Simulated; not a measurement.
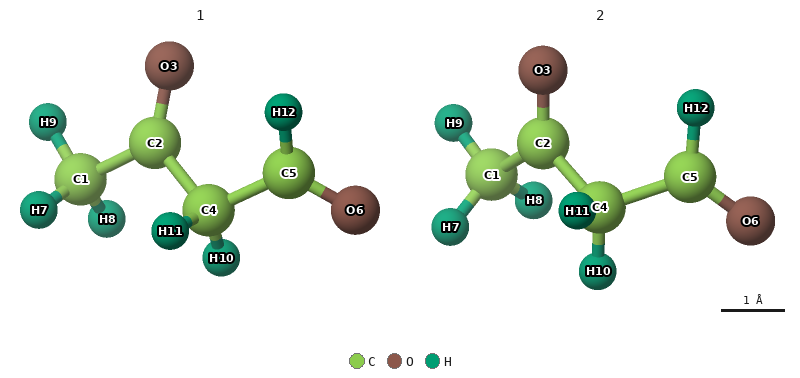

Two geometries of C4H6O2 (coarse preliminary run), drawn at one scale. One is the start of a relaxation, the other its converged end. A ball-and-stick model, seen at a tilt.

Level of theory: RKS PBE-D4/def2-SVP. (force threshold 0.03 eV/Å; at most 200 steps)

Q: Which one is relaxed?

A: Structure 2 is the relaxed one. The start comes from a force field. Over 14 accepted moves (16 points after the start) the energy falls by 43.7 kJ/mol. Largest force component: 3.8 eV/Å at the start, 0.0088 eV/Å at the end. The line search rejected the trial steps at points 9, 15 of the run, counted from 0. The atom that moves furthest after the best rigid fit is O3 (0.70 Å). Largest moves by element: O 0.70 Å, H 0.66 Å, C 0.32 Å. Near-neighbour distances that change, for instance: C4–H11 1.052 → 1.113 Å, C1–H7 1.060 → 1.110 Å, C2–C4 1.576 → 1.533 Å, C1–H9 1.146 → 1.105 Å. Among the angles between lasting bonds that change: C2–C4–H10 104.2° → 114.8°, H7–C1–H8 114.7° → 106.4°, C5–C4–H11 113.0° → 106.0°. Among other motions, groups turn about C2–C4 by about 45°. The run took 20 s on 4 threads of Arm Neoverse V1, on a shared host.
